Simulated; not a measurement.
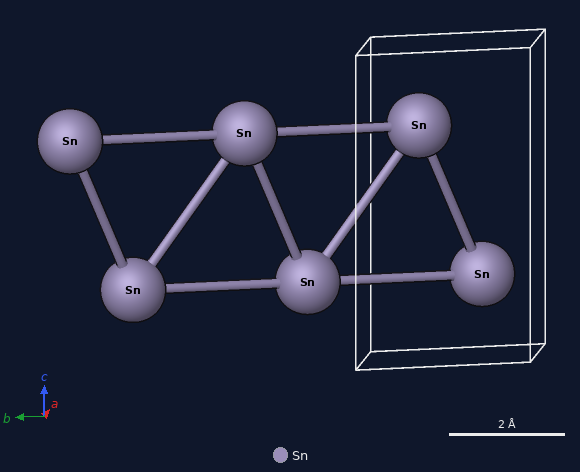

Starting structure of solid Sn (built on the hcp type) (coarse preliminary run). A ball-and-stick model of the cell of the calculation, repeated 1 × 3 × 1 with one cell outlined, seen from a free direction.

Theory: DFT PBE, scalar-relativistic, plane waves, PAW.

The input:
```yaml
crystal:
  lattice:
    - [3.3693956289, 0.0, 0.0]
    - [-1.6846978144, 2.91798221, 0.0]
    - [0.0, 0.0, 5.5033461938]
  atoms:
    - { symbol: Sn, position: [0.3333333333, 0.6666666667, 0.75] }
    - { symbol: Sn, position: [0.6666666667, 0.3333333333, 0.25] }
basis:
  ecutwfc: 600
  ecutrho_ratio: 5
kpoints:
  mp_grid: { grid: [6, 6, 4] }
hamiltonian:
  xc: pbe
scf:
  occupations: { method: gaussian, width: 0.05 }
output:
  forces: true
  stress: true
  eigenvalues: true
relax:
  f_tol: 0.03
  max_steps: 60
  cell: { stress_tol: 0.3 }
```

**Predict the outcome.**

The atoms keep their places relative to the cell (all moves are under 0.005 Å). Cell: a = b 3.369 → 3.382 Å (+0.4 %), c 5.503 → 5.548 Å (+0.8 %). Volume +1.6 %. Near-neighbour distances that change, for instance: Sn1–Sn2 3.370 → 3.392 Å, Sn1–Sn1 3.369 → 3.382 Å. The space group stays P6_3/mmc (No. 194). After 1 accepted move (2 points after the start) the energy has fallen by 2.0 meV per cell of the calculation. All forces vanish by symmetry, so only the cell relaxes. Pressure: 0.66 GPa at the start and −0.02 GPa at the end. At 1 point the geometry stayed and the basis and grid were re-selected for the new cell (energy shift of less than 0.05 meV per cell of the calculation at most each time).

Final geometry:

```
Sn
1.0
     3.38236    0.00000    0.00000
    -1.69118    2.92921    0.00000
     0.00000    0.00000    5.54775
Sn
2
Direct
  0.33333 0.66667 0.75000
  0.66667 0.33333 0.25000
```

Run time: the PBE cell relaxation behind this (2 atoms in its input) needed 7.6 s on 4 threads (processor not recorded). The program was a development build.
